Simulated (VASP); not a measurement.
**Geometry relaxation, with input and output: InGaO (part 1 of 5)**

System: InGaO (6 atoms in the cell).
Method: Kohn-Sham DFT of a periodic cell, PBE, VASP PAW PBE potentials, recommended, no spin polarisation (VASP 6.6.1).

The structure was built on a prototype by a generator; it need not be a known phase. The run did not end well.

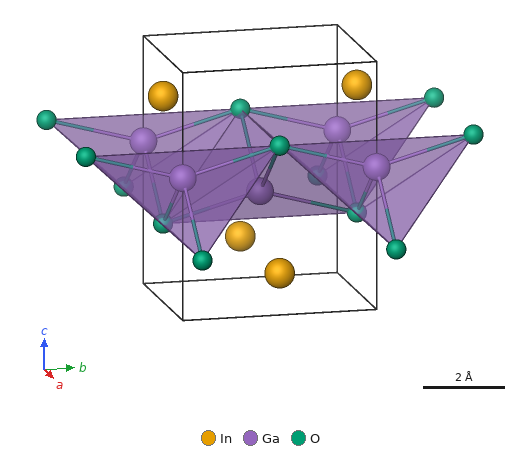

**Figure 1.** The structure as given in the input (polyhedral view of the cell of the calculation, seen slightly off an axis; polyhedra are completed across the faces of the cell).

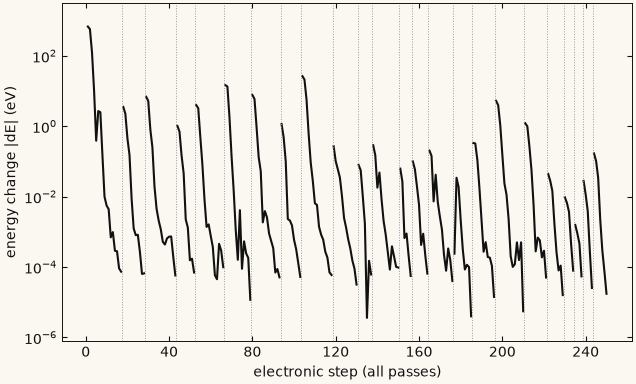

**Figure 2.** Convergence of the self-consistent field: energy change |dE| against the electronic step. Each stretch between dotted lines is the SCF of one geometry step of a relaxation. The 24 ionic steps take 4 to 17 electronic steps each. The density is held fixed in the first few steps, and dE rises again when its update begins.

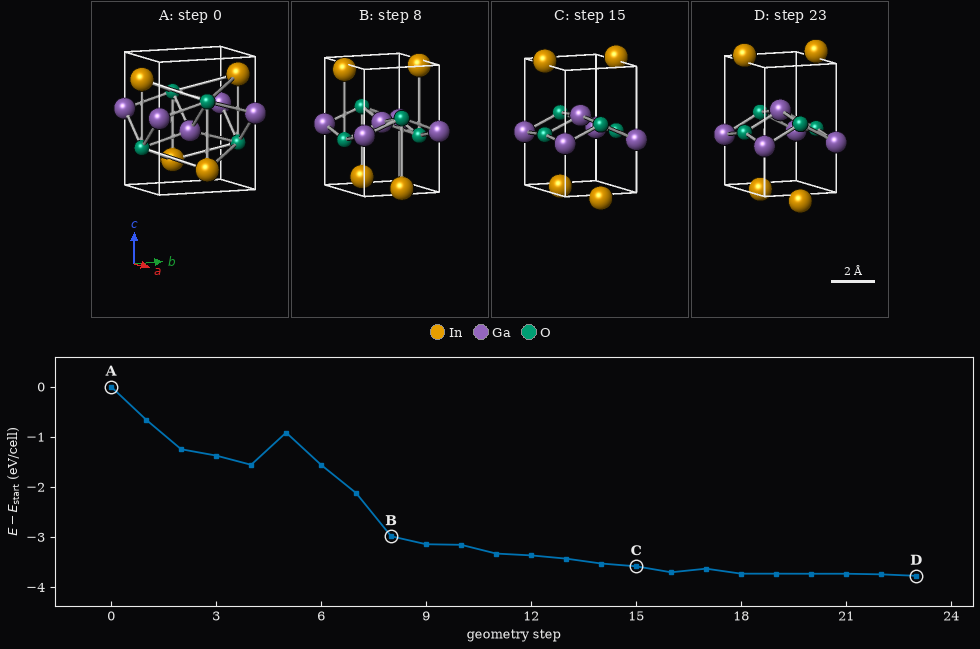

**Figure 3.** Frames of the relaxation (ball-and-stick view of the cell of the calculation, seen slightly off an axis) above the curves, on which the letters mark them (steps are counted from 0).

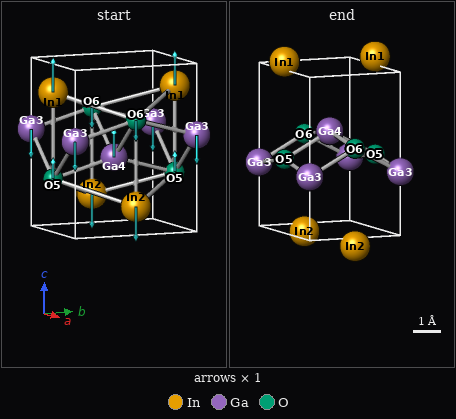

**Figure 4.** Before (left) and after (right) the relaxation, at one scale (ball-and-stick view of the cell of the calculation, seen slightly off an axis). The teal arrows give the displacements (without the part carried along by the change of the cell), at true length. The relaxation stopped without meeting its thresholds, so the last structure isn't shown to be converged. The largest moves relative to the cell, 1.35 Å, are those of In1 and In2. Largest moves by element: In 1.35 Å, Ga 1.14 Å, O 0.83 Å. The volume changes by −16.8 %, with a 4.089 → 4.707 Å (+15.1 %), b 4.980 → 3.708 Å (−25.5 %), c 6.355 → 6.167 Å (−3.0 %). Among the contacts that change: In1–O6 3.357 → 4.309 Å, In1–In2 3.869 → 3.060 Å, In1–O5 3.085 → 2.477 Å, Ga3–O6 2.583 → 2.095 Å. Among the angles that change: O5–Ga3–O5 102.6° → 161.5°, Ga3–O5–Ga3 102.6° → 161.5°, In1–O5–Ga3 128.7° → 80.8°. The space group stays Pmmn (No. 59). Over 23 geometry steps the energy falls by 3.774 eV per cell of the calculation. The largest force component goes from 1.5 to 0.11 eV/Å. (Atoms are counted from 1 in the order of the input.)

These pictures come from the run below.

### INCAR
```
SYSTEM = InGaO
ALGO     = Fast           ! electronic algorithm
EDIFF    = 1E-4           ! SCF threshold, eV
EDIFFG   = -0.08          ! ionic threshold
ENCUT    = 520            ! plane-wave cutoff, eV
GGA      = PE             ! functional
IBRION   = 2              ! ionic algorithm
ISIF     = 3              ! what is computed and relaxed
ISMEAR   = 0              ! smearing method
LASPH    = .True.         ! aspherical terms in the spheres
LCHARG   = .False.        ! write CHGCAR
LREAL    = .False.        ! projectors in reciprocal space
LWAVE    = .False.        ! write WAVECAR
NELM     = 60             ! most SCF steps
NSW      = 24             ! ionic steps
PREC     = Normal         ! precision mode
SIGMA    = 0.15           ! smearing width, eV
```

### KPOINTS
```
k-points
0
Gamma
  4 3 2
  0 0 0
```

### POSCAR
```
InGaO
1.0
    4.0887261800      0.0000000000      0.0000000000
    0.0000000000      4.9802293500      0.0000000000
    0.0000000000      0.0000000000      6.3546689300
In Ga O
2 2 2
Direct
    0.5000000000      0.0000000000      0.8313815200
    0.0000000000      0.5000000000      0.1686184800
    0.0000000000      0.0000000000      0.5748507900
    0.5000000000      0.5000000000      0.4251492100
    0.5000000000      0.0000000000      0.3169220900
    0.0000000000      0.5000000000      0.6830779100
```

Command:
```bash
cat potpaw_PBE.64/In_d/POTCAR potpaw_PBE.64/Ga_d/POTCAR potpaw_PBE.64/O/POTCAR > POTCAR
mpirun -np 1 vasp_std > vasp.out
```

### OSZICAR
```
N       E                     dE             d eps       ncg     rms          rms(c)
DAV:   1     0.682698458205E+03    0.68270E+03   -0.30777E+04   930   0.256E+03
DAV:   2     0.107997420416E+03   -0.57470E+03   -0.55688E+03   946   0.637E+02
DAV:   3    -0.158805292700E+02   -0.12388E+03   -0.11741E+03  1164   0.234E+02
DAV:   4    -0.258244368623E+02   -0.99439E+01   -0.97278E+01  1108   0.648E+01
DAV:   5    -0.262130555127E+02   -0.38862E+00   -0.38794E+00  1222   0.132E+01    0.137E+01
RMM:   6    -0.235038184027E+02    0.27092E+01   -0.22523E+01  1024   0.174E+01    0.139E+01
RMM:   7    -0.209988915207E+02    0.25049E+01   -0.31503E+00  1065   0.101E+01    0.267E+00
RMM:   8    -0.208471593277E+02    0.15173E+00   -0.69434E-01  1126   0.472E+00    0.134E+00
RMM:   9    -0.208371597729E+02    0.99996E-02   -0.37737E-01  1235   0.334E+00    0.343E-01
RMM:  10    -0.208427577334E+02   -0.55980E-02   -0.76457E-02  1381   0.159E+00    0.320E-01
RMM:  11    -0.208471532465E+02   -0.43955E-02   -0.41248E-02  1159   0.776E-01    0.151E-01
RMM:  12    -0.208478515708E+02   -0.69832E-03   -0.14184E-02  1123   0.500E-01    0.931E-02
RMM:  13    -0.208488388038E+02   -0.98723E-03   -0.11039E-02   896   0.306E-01    0.472E-02
RMM:  14    -0.208491300139E+02   -0.29121E-03   -0.35598E-03   818   0.235E-01    0.305E-02
RMM:  15    -0.208494118938E+02   -0.28188E-03   -0.31021E-03   767   0.158E-01    0.198E-02
RMM:  16    -0.208495034651E+02   -0.91571E-04   -0.11540E-03   720   0.130E-01    0.178E-02
RMM:  17    -0.208495772670E+02   -0.73802E-04   -0.83563E-04   693   0.957E-02
   1 F= -.20849577E+02 E0= -.20838601E+02  d E =-.208496E+02
       N       E                     dE             d eps       ncg     rms          rms(c)
DAV:   1    -0.244102844235E+02   -0.35608E+01   -0.16352E+02  1286   0.896E+01    0.119E+01
RMM:   2    -0.221210429671E+02    0.22892E+01   -0.94765E+00  1106   0.271E+01    0.510E+00
RMM:   3    -0.216651929204E+02    0.45585E+00   -0.19490E+00  1115   0.113E+01    0.306E+00
RMM:   4    -0.215129366605E+02    0.15226E+00   -0.77967E-01  1210   0.617E+00    0.124E+00
RMM:   5    -0.215040370047E+02    0.88997E-02   -0.17465E-01  1296   0.352E+00    0.904E-01
RMM:   6    -0.215052908227E+02   -0.12538E-02   -0.53288E-02  1197   0.179E+00    0.264E-01
RMM:   7    -0.215060988213E+02   -0.80800E-03   -0.21236E-02  1242   0.115E+00    0.181E-01
RMM:   8    -0.215069250237E+02   -0.82620E-03   -0.92215E-03  1357   0.589E-01    0.195E-01
RMM:   9    -0.215071933756E+02   -0.26835E-03   -0.30759E-03  1008   0.313E-01    0.753E-02
RMM:  10    -0.215072571218E+02   -0.63746E-04   -0.14324E-03   905   0.235E-01    0.564E-02
RMM:  11    -0.215073234442E+02   -0.66322E-04   -0.81896E-04   739   0.143E-01
   2 F= -.21507323E+02 E0= -.21487811E+02  d E =-.657746E+00
       N       E                     dE             d eps       ncg     rms          rms(c)
DAV:   1    -0.284260218673E+02   -0.69188E+01   -0.33989E+02  1174   0.125E+02    0.190E+01
RMM:   2    -0.231793068016E+02    0.52467E+01   -0.27011E+01  1108   0.449E+01    0.749E+00
RMM:   3    -0.223645330793E+02    0.81477E+00   -0.54233E+00  1123   0.178E+01    0.428E+00
RMM:   4    -0.221155169836E+02    0.24902E+00   -0.18531E+00  1257   0.948E+00    0.258E+00
RMM:   5    -0.220963621078E+02    0.19155E-01   -0.32510E-01  1365   0.413E+00    0.200E+00
RMM:   6    -0.220918631650E+02    0.44989E-02   -0.87617E-02  1270   0.190E+00    0.219E-01
RMM:   7    -0.220939660415E+02   -0.21029E-02   -0.35028E-02  1337   0.113E+00    0.231E-01
RMM:   8    -0.220951600831E+02   -0.11940E-02   -0.13756E-02  1285   0.585E-01    0.359E-01
RMM:   9    -0.220956798247E+02   -0.51974E-03   -0.63081E-03   989   0.364E-01    0.531E-01
RMM:  10    -0.220961169221E+02   -0.43710E-03   -0.35582E-03   982   0.310E-01    0.774E-01
RMM:  11    -0.220967705882E+02   -0.65367E-03   -0.25469E-03   963   0.316E-01    0.126E+00
RMM:  12    -0.220975011226E+02   -0.73053E-03   -0.16216E-03   934   0.243E-01    0.178E+00
RMM:  13    -0.220967607152E+02    0.74041E-03   -0.10077E-03   852   0.232E-01    0.123E+00
RMM:  14    -0.220965637565E+02    0.19696E-03   -0.43338E-04   670   0.135E-01    0.105E+00
RMM:  15    -0.220966215943E+02   -0.57838E-04   -0.23239E-04   621   0.750E-02
   3 F= -.22096622E+02 E0= -.22075508E+02  d E =-.124704E+01
       N       E                     dE             d eps       ncg     rms          rms(c)
DAV:   1    -0.231192686498E+02   -0.10227E+01   -0.46924E+01  1320   0.544E+01    0.642E+00
RMM:   2    -0.224163643922E+02    0.70290E+00   -0.28396E+00  1095   0.157E+01    0.276E+00
RMM:   3    -0.222694762351E+02    0.14689E+00   -0.55700E-01  1133   0.621E+00    0.159E+00
RMM:   4    -0.222237339503E+02    0.45742E-01   -0.20717E-01  1227   0.331E+00    0.665E-01
RMM:   5    -0.222214785514E+02    0.22554E-02   -0.65576E-02  1241   0.214E+00    0.378E-01
RMM:   6    -0.222228040389E+02   -0.13255E-02   -0.16458E-02  1317   0.955E-01    0.214E-01
RMM:   7    -0.222229602814E+02   -0.15624E-03   -0.55974E-03  1253   0.545E-01    0.705E-02
RMM:   8    -0.222231329808E+02   -0.17270E-03   -0.21881E-03  1049   0.289E-01    0.863E-02
RMM:   9    -0.222232029805E+02   -0.70000E-04   -0.94140E-04   777   0.187E-01
   4 F= -.22223203E+02 E0= -.22205951E+02  d E =-.137363E+01
       N       E                     dE             d eps       ncg     rms          rms(c)
DAV:   1    -0.262497337780E+02   -0.40266E+01   -0.18109E+02  1288   0.101E+02    0.141E+01
RMM:   2    -0.229850150526E+02    0.32647E+01   -0.12658E+01  1080   0.330E+01    0.539E+00
RMM:   3    -0.224915041945E+02    0.49351E+00   -0.25750E+00  1127   0.127E+01    0.260E+00
RMM:   4    -0.224111734121E+02    0.80331E-01   -0.10031E+00  1216   0.694E+00    0.163E+00
RMM:   5    -0.224028837104E+02    0.82897E-02   -0.19075E-01  1317   0.345E+00    0.116E+00
RMM:   6    -0.224042683565E+02   -0.13846E-02   -0.55211E-02  1168   0.178E+00    0.304E-01
RMM:   7    -0.224059001873E+02   -0.16318E-02   -0.26179E-02  1281   0.116E+00    0.215E-01
RMM:   8    -0.224066694420E+02   -0.76925E-03   -0.89716E-03  1289   0.546E-01    0.321E-01
RMM:   9    -0.224070392530E+02   -0.36981E-03   -0.39904E-03  1052   0.338E-01    0.646E-01
RMM:  10    -0.224070977309E+02   -0.58478E-04   -0.18200E-03   846   0.254E-01    0.436E-01
RMM:  11    -0.224071429217E+02   -0.45191E-04   -0.10179E-03   752   0.212E-01    0.751E-02
RMM:  12    -0.224076013055E+02   -0.45838E-03   -0.14973E-03  1015   0.371E-01    0.954E-01
RMM:  13    -0.224073056104E+02    0.29570E-03   -0.51283E-04   795   0.217E-01    0.551E-01
RMM:  14    -0.224072065050E+02    0.99105E-04   -0.34621E-04   607   0.152E-01
   5 F= -.22407207E+02 E0= -.22399045E+02  d E =-.155763E+01
       N       E                     dE             d eps       ncg     rms          rms(c)
DAV:   1    -0.371440751469E+02   -0.14737E+02   -0.69338E+02  1216   0.185E+02    0.347E+01
RMM:   2    -0.236626580682E+02    0.13481E+02   -0.58898E+01  1083   0.696E+01    0.121E+01
RMM:   3    -0.218821175960E+02    0.17805E+01   -0.13910E+01  1091   0.273E+01    0.558E+00
RMM:   4    -0.217426773935E+02    0.13944E+00   -0.41087E+00  1293   0.160E+01    0.526E+00
RMM:   5    -0.217579797513E+02   -0.15302E-01   -0.64153E-01  1348   0.593E+00    0.366E+00
RMM:   6    -0.217591093518E+02   -0.11296E-02   -0.19465E-01  1235   0.320E+00    0.125E+00
RMM:   7    -0.217589482626E+02    0.16109E-03   -0.69838E-02  1223   0.207E+00    0.642E-01
RMM:   8    -0.217630926018E+02   -0.41443E-02   -0.40782E-02  1335   0.111E+00    0.128E+00
RMM:   9    -0.217631819409E+02   -0.89339E-04   -0.12214E-02  1176   0.672E-01    0.123E+00
RMM:  10    -0.217637209629E+02   -0.53902E-03   -0.73400E-03  1022   0.397E-01    0.107E+00
RMM:  11    -0.217639652493E+02   -0.24429E-03   -0.30530E-03   808   0.250E-01    0.109E+00
RMM:  12    -0.217641480750E+02   -0.18283E-03   -0.19831E-03   748   0.186E-01    0.116E+00
RMM:  13    -0.217641598110E+02   -0.11736E-04   -0.97226E-04   699   0.146E-01
   6 F= -.21764160E+02 E0= -.21753055E+02  d E =-.914583E+00
       N       E                     dE             d eps       ncg     rms          rms(c)
DAV:   1    -0.295331142108E+02   -0.77690E+01   -0.66191E+02  1146   0.323E+02    0.213E+01
RMM:   2    -0.235405610830E+02    0.59926E+01   -0.52099E+01  1098   0.741E+01    0.885E+00
RMM:   3    -0.225901774224E+02    0.95038E+00   -0.11636E+01  1128   0.352E+01    0.474E+00
RMM:   4    -0.224558251476E+02    0.13435E+00   -0.49979E+00  1341   0.165E+01    0.284E+00
RMM:   5    -0.224024487849E+02    0.53376E-01   -0.54828E-01  1264   0.620E+00    0.185E+00
RMM:   6    -0.224005829561E+02    0.18658E-02   -0.22541E-01  1325   0.313E+00    0.432E-01
RMM:   7    -0.224044723187E+02   -0.38894E-02   -0.62472E-02  1170   0.172E+00    0.293E-01
RMM:   8    -0.224070598925E+02   -0.25876E-02   -0.30662E-02  1354   0.946E-01    0.220E-01
RMM:   9    -0.224079592490E+02   -0.89936E-03   -0.10960E-02  1055   0.487E-01    0.198E-01
RMM:  10    -0.224085163117E+02   -0.55706E-03   -0.62645E-03   867   0.320E-01    0.169E-01
RMM:  11    -0.224088614320E+02   -0.34512E-03   -0.33418E-03   903   0.309E-01    0.277E-01
RMM:  12    -0.224089314610E+02   -0.70029E-04   -0.20987E-03   796   0.243E-01    0.495E-02
RMM:  13    -0.224090195693E+02   -0.88108E-04   -0.10500E-03   719   0.133E-01    0.863E-02
RMM:  14    -0.224090706006E+02   -0.51031E-04   -0.62121E-04   673   0.104E-01
   7 F= -.22409071E+02 E0= -.22405226E+02  d E =-.155949E+01
       N       E                     dE             d eps       ncg     rms          rms(c)
DAV:   1    -0.235620907448E+02   -0.11531E+01   -0.28326E+02  1178   0.137E+02    0.730E+00
RMM:   2    -0.230740873978E+02    0.48800E+00   -0.83564E+00  1102   0.309E+01    0.312E+00
RMM:   3    -0.229732862659E+02    0.10080E+00   -0.17842E+00  1128   0.136E+01    0.143E+00
RMM:   4    -0.229709700332E+02    0.23162E-02   -0.66044E-01  1265   0.622E+00    0.579E-01
RMM:   5    -0.229688695766E+02    0.21005E-02   -0.93994E-02  1286   0.255E+00    0.362E-01
RMM:   6    -0.229703983019E+02   -0.15287E-02   -0.27878E-02  1269   0.114E+00    0.133E-01
RMM:   7    -0.229709894495E+02   -0.59115E-03   -0.91253E-03  1231   0.622E-01    0.123E-01
RMM:   8    -0.229713143087E+02   -0.32486E-03   -0.37428E-03  1039   0.327E-01    0.422E-02
RMM:   9    -0.229714457031E+02   -0.13139E-03   -0.17444E-03   806   0.222E-01    0.816E-02
RMM:  10    -0.229714981025E+02   -0.52399E-04   -0.70047E-04   732   0.135E-01
   8 F= -.22971498E+02 E0= -.22959777E+02  d E =-.562428E+00
       N       E                     dE             d eps       ncg     rms          rms(c)
DAV:   1     0.369975672669E+01    0.26671E+02   -0.39893E+03   988   0.765E+02    0.340E+01
RMM:   2    -0.175080224581E+02   -0.21208E+02   -0.35336E+02  1105   0.157E+02    0.943E+00
RMM:   3    -0.231433759609E+02   -0.56354E+01   -0.74033E+01  1194   0.706E+01    0.840E+00
RMM:   4    -0.237534917730E+02   -0.61012E+00   -0.14552E+01  1222   0.274E+01    0.630E+00
RMM:   5    -0.238463312053E+02   -0.92839E-01   -0.30701E+00  1295   0.139E+01    0.415E+00
RMM:   6    -0.238181211487E+02    0.28210E-01   -0.69120E-01  1279   0.563E+00    0.679E-01
RMM:   7    -0.238246259284E+02   -0.65048E-02   -0.16517E-01  1213   0.311E+00    0.405E-01
RMM:   8    -0.238304535862E+02   -0.58277E-02   -0.67167E-02  1267   0.167E+00    0.296E-01
RMM:   9    -0.238318432042E+02   -0.13896E-02   -0.27896E-02  1226   0.102E+00    0.197E-01
RMM:  10    -0.238326758968E+02   -0.83269E-03   -0.12989E-02  1240   0.636E-01    0.565E-02
RMM:  11    -0.238332721072E+02   -0.59621E-03   -0.69754E-03  1119   0.454E-01    0.565E-02
RMM:  12    -0.238335441284E+02   -0.27202E-03   -0.36554E-03   970   0.269E-01    0.427E-02
RMM:  13    -0.238337316709E+02   -0.18754E-03   -0.19178E-03   733   0.196E-01    0.430E-02
RMM:  14    -0.238338024785E+02   -0.70808E-04   -0.13516E-03   762   0.200E-01    0.745E-02
RMM:  15    -0.238338621115E+02   -0.59633E-04   -0.69679E-04   649   0.109E-01
   9 F= -.23833862E+02 E0= -.23815279E+02  d E =-.142479E+01
       N       E                     dE             d eps       ncg     rms          rms(c)
DAV:   1    -0.241045598985E+02   -0.27076E+00   -0.67973E+02  1188   0.228E+02    0.932E+00
RMM:   2    -0.240028743641E+02    0.10169E+00   -0.20931E+01  1119   0.468E+01    0.410E+00
RMM:   3    -0.239424686429E+02    0.60406E-01   -0.45505E+00  1161   0.207E+01    0.152E+00
RMM:   4    -0.239775205945E+02   -0.35052E-01   -0.13143E+00  1297   0.880E+00    0.583E-01
RMM:   5    -0.239879643237E+02   -0.10444E-01   -0.17909E-01  1339   0.334E+00    0.406E-01
```

Time and hardware: the PBE cell relaxation behind this (6 atoms in its input) lasted 11 min of wall time on one MPI rank of Intel Xeon Platinum 8259CL (Skylake/Cascade Lake). The host was shared with other jobs.
